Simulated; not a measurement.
A free Cf atom in the configuration [Rn] 5f10 7s2 (high spin). It is put inside a hard spherical wall of varying radius. The calculation used the in-house radial solver at this level: scalar-relativistic Kohn-Sham, LDA (Slater exchange, VWN5 correlation), spin-polarised, spherical densities, point nucleus. Wanted, and plotted below: the pressure on the wall (left axis) and the energy above the free species (right axis).

The pressure grows from 0.039 GPa at 10 bohr through 470 GPa at 3.5 bohr to 290000 GPa at 1.5 bohr, and the energy above the free species from 0.0437 eV through 45.3 eV to 2574 eV. The pressure is −dE/dV with V = 4πR³/3.

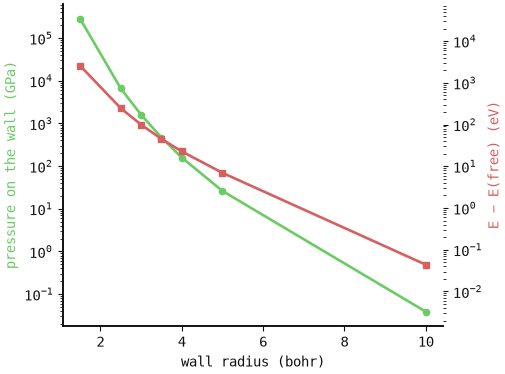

Timing: 8 timed runs behind this took 0.36 to 0.47 s of wall time each (median 0.39 s), on one thread (processor not recorded).
